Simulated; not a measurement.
# Work function of Si/Ru(0001)

A slab of Si/Ru(0001) between vacuum on both sides (PBE, 6 × 6 k-points in the plane). The curve is the electrostatic potential energy of an electron, averaged over planes parallel to the surface; zero is the Fermi level.

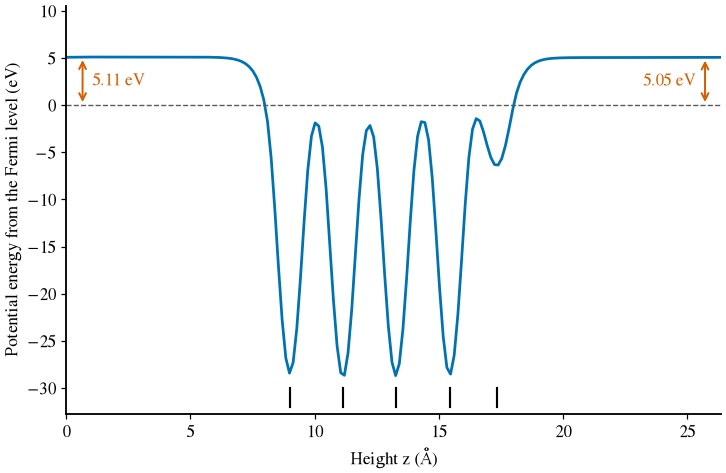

Away from the slab the potential is flat, and its height above the Fermi level is the work function: 5.05 eV on the upper face and 5.11 eV on the lower one. The difference of 0.06 eV is the step that the slab's dipole makes between its two sides. The ticks at the foot mark the five atomic layers, the adsorbate among them, 8.3 Å from the first to the last. There is one Si atom to 12.6 Å² of surface. Si sits on the upper face alone, in fcc hollows; whether it would rather sit elsewhere isn't told here. The lower face is bare. Near the atoms the curve depends on how their cores are smoothed; only its flat parts count here. With so few layers the work function can still change by about a tenth of an eV as the slab grows.

Values given without a source come from calculations.

Measured cost: 4 min on 4 threads of Arm Neoverse V1, shared host (relaxation of atoms and DOS, PBE, SiRu8, 18 atoms, k-mesh 6×6×1, cutoff 420 eV).
